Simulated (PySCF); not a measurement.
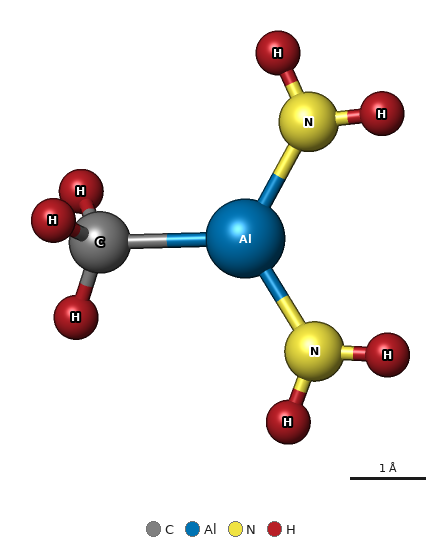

Figure 1. The starting structure (ball-and-stick view, seen at a tilt). Sticks mark near contacts.

Geometry relaxation, with input and output: CH₇AlN₂

- system: CH₇AlN₂, SMILES [CH3][Al]([NH2])[NH2]
- method: PBE0-D3(BJ)/def2-SVPD geometry optimisation, gas phase (PySCF 2.14.0)

### Log
```
step   0  E = -393.87837596  max force = 0.011060
step   1  E = -393.87592318  max force = 0.016859
step   2  E = -393.87746056  max force = 0.012607
step   3  E = -393.87892590  max force = 0.004974
step   4  E = -393.87912051  max force = 0.002039
step   5  E = -393.87917655  max force = 0.000539
step   6  E = -393.87918377  max force = 0.000399
optimisation converged
```

### Trajectory as extended XYZ (Å, eV, eV/Å), 7 frames, from step=0 to step=6
```
11
Properties=species:S:1:pos:R:3:forces:R:3 step=0 energy=-10717.97653
C     1.1173    1.1903   -0.6678   -0.4759  -0.5687   0.3140
Al   -0.1366   -0.1565    0.0906    0.4646   0.5150  -0.2997
N    -0.1754   -1.8227   -0.5397   -0.0968  -0.2264  -0.0105
N    -1.2541    0.2837    1.4064   -0.1830  -0.0349   0.1503
H     1.6355    1.7504    0.1142    0.1421   0.1307   0.2416
H     0.5995    1.9280   -1.2851   -0.1972   0.1870  -0.1782
H     1.8787    0.7237   -1.2970    0.2026  -0.1362  -0.1607
H     0.4140   -2.2079   -1.2654    0.0639   0.1436  -0.0113
H    -0.8136   -2.5443   -0.2313   -0.0362   0.0176   0.0649
H    -1.9290   -0.3372    1.8331    0.0097  -0.0701  -0.0249
H    -1.3362    1.1925    1.8420    0.1064   0.0425  -0.0855
11
Properties=species:S:1:pos:R:3:forces:R:3 step=1 energy=-10717.90979
C     1.2909   -0.0752   -1.1483    0.1187   0.8669   0.0629
Al   -0.1477    0.0685    0.1598   -0.1675  -0.6862  -0.0149
N    -1.0914   -1.4316    0.4138    0.0382   0.1247   0.0164
N    -0.6032    1.5044    1.1084    0.1517   0.1855  -0.0859
H     2.1691    0.4410   -0.7164    0.0585  -0.1019  -0.1363
H     1.0094    0.5365   -2.0257    0.0881  -0.0899  -0.0342
H     1.6257   -1.0512   -1.5192   -0.1827  -0.1359   0.1523
H    -0.8326   -2.2320   -0.1437   -0.0258  -0.2037  -0.0353
H    -1.8624   -1.6711    1.0200   -0.0053   0.1086   0.0236
H    -1.3577    1.4753    1.7802   -0.0382   0.0680   0.0415
H    -0.2008    2.4332    1.0722   -0.0359  -0.1362   0.0098
11
Properties=species:S:1:pos:R:3:forces:R:3 step=2 energy=-10717.95162
C     1.3082   -0.0397   -1.1524    0.0686   0.6483   0.0482
Al   -0.1461    0.0302    0.1439   -0.1550  -0.4522   0.0495
N    -1.1151   -1.4472    0.4291    0.1199  -0.0666  -0.1288
N    -0.5941    1.4726    1.0885    0.0486   0.1117  -0.0191
H     2.1792    0.4806   -0.7131    0.0365  -0.0993  -0.0690
H     1.0279    0.5759   -2.0264    0.0410  -0.0923  -0.0365
H     1.6528   -1.0113   -1.5265   -0.1296  -0.1150   0.0955
H    -0.8991   -2.2808   -0.1022   -0.0233  -0.0691   0.0138
H    -1.8855   -1.6412    1.0521   -0.0167   0.1364   0.0479
H    -1.3457    1.4639    1.7652   -0.0113   0.0386   0.0062
H    -0.1831    2.3949    1.0427    0.0213  -0.0404  -0.0078
11
Properties=species:S:1:pos:R:3:forces:R:3 step=3 energy=-10717.99150
C     1.3199    0.0220   -1.1468    0.0397   0.1863  -0.0314
Al   -0.1487   -0.0214    0.1288   -0.0645  -0.0105   0.0785
N    -1.1255   -1.4861    0.4253   -0.0029  -0.2558  -0.0858
N    -0.5841    1.4358    1.0657   -0.0724  -0.0082   0.0498
H     2.1937    0.5273   -0.7027    0.0175  -0.0460  -0.0007
H     1.0453    0.6255   -2.0285   -0.0014  -0.0486  -0.0182
H     1.6519   -0.9603   -1.5099   -0.0262  -0.0451   0.0104
H    -0.9836   -2.3702   -0.0495    0.0640   0.1059  -0.0045
H    -1.8942   -1.5927    1.0723   -0.0222   0.1240   0.0557
H    -1.3318    1.4757    1.7462    0.0033  -0.0073  -0.0158
H    -0.1435    2.3422    0.9999    0.0652   0.0052  -0.0378
11
Properties=species:S:1:pos:R:3:forces:R:3 step=4 energy=-10717.99679
C     1.3173    0.0347   -1.1437    0.0015   0.0376  -0.0130
Al   -0.1542   -0.0262    0.1330   -0.0076   0.0723   0.0376
N    -1.1232   -1.4967    0.4211   -0.0055  -0.1048  -0.0248
N    -0.5885    1.4327    1.0681   -0.0595   0.0047   0.0465
H     2.2003    0.5268   -0.7047    0.0057  -0.0182   0.0031
H     1.0461    0.6268   -2.0333   -0.0054  -0.0174  -0.0052
H     1.6335   -0.9578   -1.4970   -0.0035  -0.0170  -0.0012
H    -0.9719   -2.3777   -0.0529    0.0052   0.0309   0.0132
H    -1.8949   -1.5881    1.0688    0.0192   0.0325  -0.0117
H    -1.3353    1.4934    1.7478    0.0047  -0.0192  -0.0157
H    -0.1298    2.3300    0.9937    0.0451  -0.0014  -0.0288
11
Properties=species:S:1:pos:R:3:forces:R:3 step=5 energy=-10717.99832
C     1.3126    0.0367   -1.1414   -0.0062  -0.0093   0.0038
Al   -0.1577   -0.0180    0.1395    0.0202   0.0235  -0.0140
N    -1.1141   -1.5006    0.4131    0.0016   0.0066   0.0088
N    -0.5945    1.4392    1.0753   -0.0277  -0.0009   0.0193
H     2.2047    0.5181   -0.7097    0.0026   0.0007  -0.0048
H     1.0439    0.6194   -2.0374   -0.0002   0.0030   0.0005
H     1.6138   -0.9645   -1.4855   -0.0036  -0.0013   0.0028
H    -0.9551   -2.3796   -0.0599    0.0043   0.0001  -0.0019
H    -1.8885   -1.5906    1.0568   -0.0076  -0.0087   0.0005
H    -1.3422    1.5074    1.7527    0.0030  -0.0067  -0.0057
H    -0.1235    2.3305    0.9976    0.0135  -0.0070  -0.0092
11
Properties=species:S:1:pos:R:3:forces:R:3 step=6 energy=-10717.99851
C     1.3110    0.0352   -1.1409   -0.0006  -0.0008   0.0031
Al   -0.1581   -0.0138    0.1411    0.0088   0.0003  -0.0098
N    -1.1116   -1.4992    0.4120    0.0027   0.0205   0.0112
N    -0.5969    1.4417    1.0778   -0.0093   0.0026   0.0054
H     2.2061    0.5142   -0.7125    0.0013   0.0011  -0.0052
H     1.0429    0.6160   -2.0383    0.0011   0.0027   0.0004
H     1.6075   -0.9684   -1.4822   -0.0037  -0.0013   0.0022
H    -0.9460   -2.3756   -0.0635   -0.0040  -0.0081   0.0009
H    -1.8878   -1.5940    1.0530    0.0001  -0.0120  -0.0062
H    -1.3450    1.5105    1.7543    0.0004  -0.0020  -0.0011
H    -0.1226    2.3313    1.0003    0.0032  -0.0029  -0.0010
```

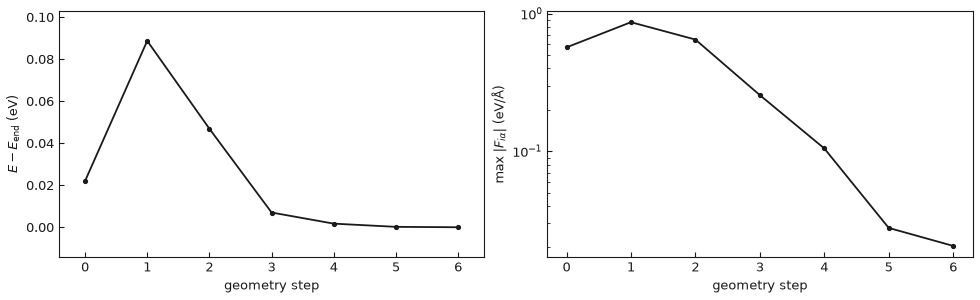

Figure 2. Progress of the relaxation, step by step (steps are counted from 0).

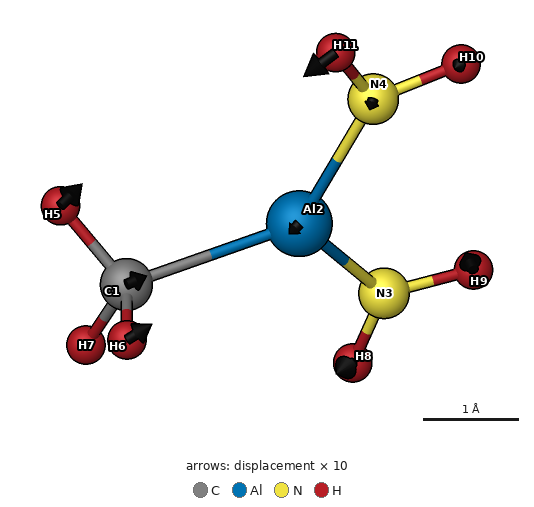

Figure 3. The starting structure with the displacements as black arrows, magnified 10 times (ball-and-stick view, seen at a tilt). The two geometries are laid on each other by the best rigid fit. The energy falls by 0.022 eV in 6 geometry steps. The largest force component goes from 0.57 to 0.021 eV/Å. The atom that moves furthest after the best rigid fit is H11 (0.044 Å). By element the largest moves are H 0.044 Å, C 0.026 Å, Al 0.016 Å, N 0.013 Å. Among the contacts that change: C1–Al2 1.990 → 1.950 Å, C1–H5 1.093 → 1.102 Å. Among the angles that change: Al2–N3–H8 126.7° → 124.2°, Al2–N4–H11 126.2° → 124.2°. (Atoms are counted from 1 in the order of the input.)

This output came from the following input.

### The input
```
{"job": {"xc": "PBE0", "basis": "def2-SVPD", "d3": "d3bj", "grid": 2, "kind": "geom"}, "charge": 0, "multiplicity": 1}
C      1.117298     1.190253    -0.667799
Al    -0.136590    -0.156546     0.090579
N     -0.175387    -1.822740    -0.539738
N     -1.254143     0.283700     1.406424
H      1.635460     1.750407     0.114213
H      0.599458     1.928034    -1.285115
H      1.878725     0.723666    -1.296974
H      0.413960    -2.207853    -1.265449
H     -0.813654    -2.544264    -0.231246
H     -1.928960    -0.337197     1.833051
H     -1.336167     1.192540     1.842052
```

The first line tells a small driver script what to run in PySCF; the rest is the geometry in Å.

Launch command:
```bash
OMP_NUM_THREADS=1 python <driver script> task.json out
```

### Results in brief

- outcome: converged
- total energy: −393.879184 hartree
- dipole moment: 0.46 D
- point group: C1
- hardware: 1 CPU thread, shared host
- wall time: 92 s
- peak memory: 0.57 GiB

Hardware used: one thread of Arm Neoverse N1. The machine was shared with other jobs.
